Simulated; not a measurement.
# K on Ti(0001): the work function

The potential energy of an electron, averaged over planes parallel to the surface, for a clean slab of Ti(0001) and one with K on its upper face (PBE). Zero is each slab's Fermi level.

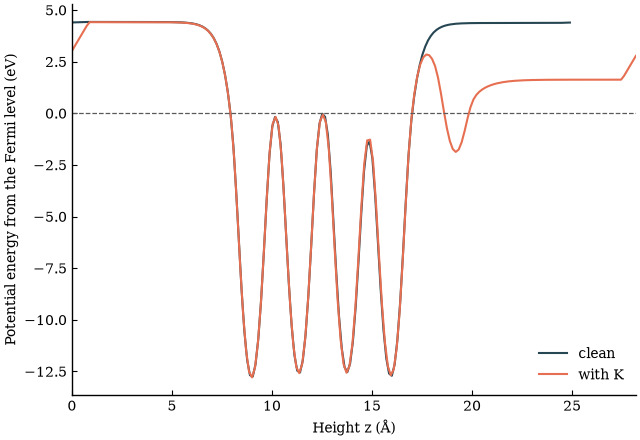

There is one K atom to 30.1 Å² of surface. K lowers the work function of the covered face from 4.37 to 1.63 eV; the bare lower face of the same slab stays at 4.41 eV. A drop means that the layer carries a dipole with its positive end outwards, of 0.46 e Å for each adsorbate. The slopes at the cell's edges are the counter-step of the dipole correction.

Values given without a source come from calculations.

Measured cost of the runs behind these results (PBE, cutoff 420 eV), all on 4 threads of Intel Xeon Platinum 8259CL at 2.50GHz (Skylake/Cascade Lake), shared host:

| run | formula | atoms | k-mesh | wall time |
| --- | --- | --- | --- | --- |
| relaxation of atoms | Ti | 4 | 12×12×1 | 11 s |
| relaxation of atoms and DOS | KTi16 | 17 | 6×6×1 | 2.2 min |
